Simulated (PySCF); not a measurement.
```xyz
13
charge 0, multiplicity 1
C    -2.3398    0.4559    0.7216
S    -1.0498    0.9132   -0.5104
O    -1.6258    0.6278   -1.8193
C     0.0917   -0.4738   -0.0869
Cl   -0.5527   -2.0258    0.3749
C     1.3858   -0.2942   -0.2030
C     2.5566    0.5415   -0.5128
C     2.7637   -0.7033   -0.1282
F     3.6048   -1.6591    0.1506
H    -3.1097    1.2197    0.6840
H    -1.8880    0.4248    1.7060
H    -2.7565   -0.5090    0.4546
H     2.9155    1.4829   -0.8489
```

Geometry: an image of a reaction path computed with GFN2-xTB, not a minimum.

What structure does this define?

The molecule is C5H4ClFOS. SMILES: `C[S@](=O)/C(Cl)=C1C=C\1F`. Independent rings (smallest set): 1 of 3 members. Among its groups: alkene, sulfoxide, C–F bond, C–Cl bond. Coordination, clear cases only: 1 C tetrahedral; 1 S trigonal pyramidal; 1 C trigonal planar.

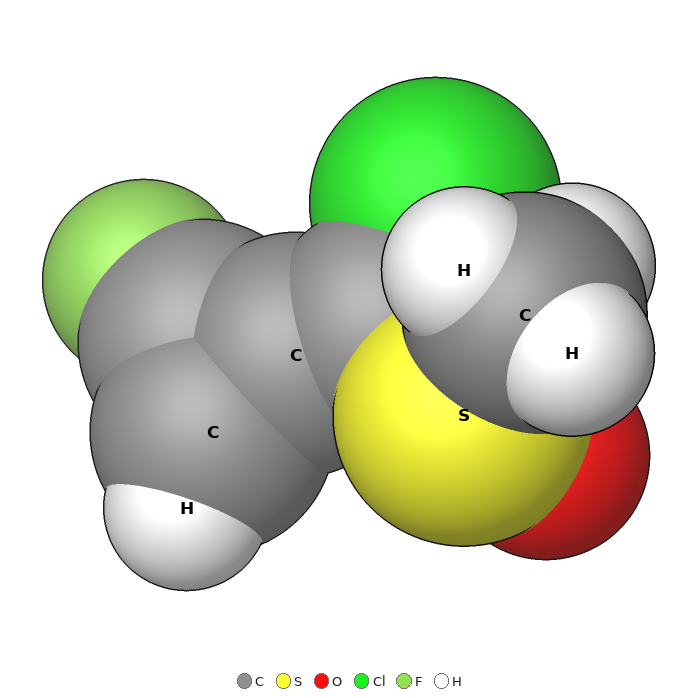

Run time: the PBE0/pcSseg-1 NMR shielding run behind this (13 atoms in its input) took 55 s (wall time) on one thread (processor not recorded).
